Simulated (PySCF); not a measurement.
**C3H10O3Si (SMILES CC(C)O[SiH](O)O): density, localisation and related maps**

```csv
atom,x (Å),y (Å),z (Å)
C,-1.5864,1.9212,0.0494
C,-0.9730,0.5915,-0.4427
C,-1.8573,-0.6565,-0.3513
O,0.1260,0.3751,0.4058
Si,1.4243,-0.5001,0.2248
O,2.3329,-0.4787,1.5800
O,1.1697,-2.1131,0.0501
H,-1.8571,1.7791,1.0415
H,-0.9198,2.7689,-0.1144
H,-2.5042,2.1338,-0.5509
H,-0.5657,0.7147,-1.4694
H,-1.1871,-1.5475,-0.3652
H,-2.5272,-0.5574,-1.1888
H,-2.4824,-0.6875,0.5590
H,2.2030,-0.1020,-0.9022
H,2.5834,0.3629,1.9334
H,1.9462,-2.5975,0.3797
```

Geometry: GFN2-xTB, MD frame at 250 fs, 300 K.

Level of theory: PySCF 2.14.0, PBE0/pcSseg-1, SCF density, gas phase, non-relativistic.

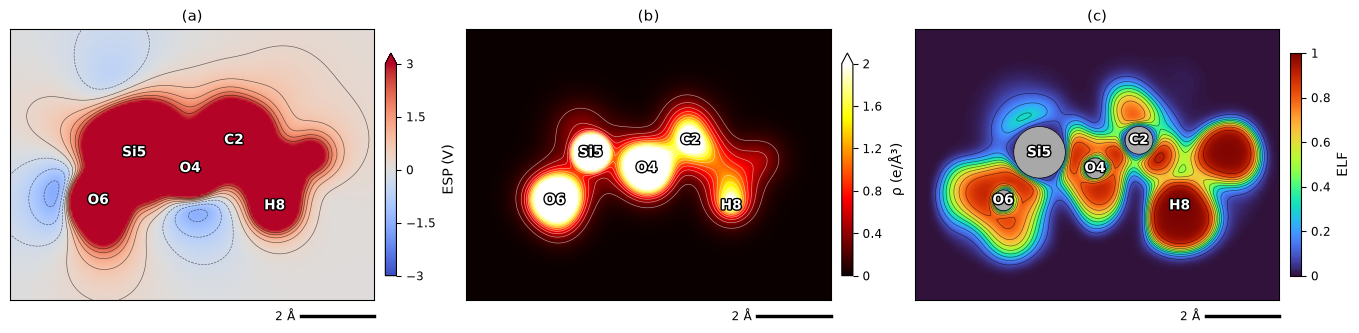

Figure 1. (a) molecular electrostatic potential; (b) total electron density; (c) electron localisation function on the plane of atoms C2, O4 and Si5. Grey discs cover the atomic cores in the ELF map.

> What do the fields say about this system?

- The section cuts through C, O, Si and H sites.
- C–O (1.41 Å): ρ is about 2 e/Å³ halfway, with its minimum of 1.7 e/Å³ about 0.5 Å from C; the ELF peaks at about 0.90 between the atoms; a shared but strongly polarised pair.
- Si–O (1.58 Å): ρ at the midpoint is about 1.3 e/Å³; the ELF peaks at about 0.85 between the atoms: a short, strongly polar bond.
- Si–O (1.63 Å): ρ at the midpoint is about 1.2 e/Å³; the ELF peaks at about 0.85 between the atoms: a shared but strongly polarised pair.
- The ELF also peaks beside O6 and O4, away from the bonds: lone-pair regions.
- In this plane, outside the dense part of the molecule, the potential is most negative (−1.6 V) near O6.

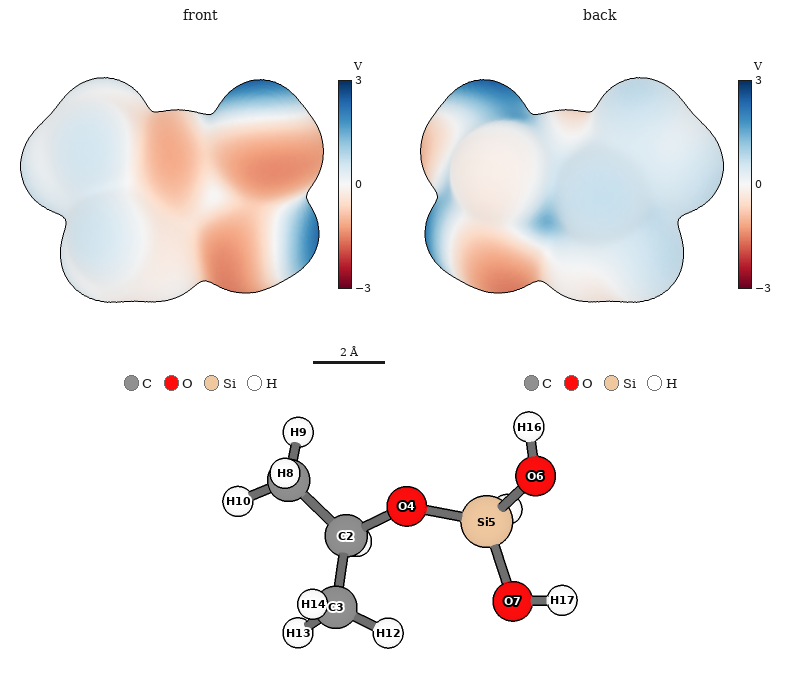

Figure 2. The electrostatic potential painted on the density surface at 0.002 e/bohr³, seen from the front and from behind; the colour scale runs from red (negative) to blue (positive). The bare structure is drawn below in the same view.

> Describe the electrostatic potential map.

The most negative region (about −1.5 V) lies over O7, the most positive (about +2.4 V) over H16. O7 is a likely acceptor of a hydrogen bond.

> What dipole moment does the calculation give?

Its dipole moment is 1.66 D.

Cost: the PBE0/pcSseg-1 NMR shielding run behind this (17 atoms in its input) needed 26 s on one thread of Intel Xeon Platinum 8488C, with a peak memory of 0.8 GiB. The host was shared, so the time is rough.
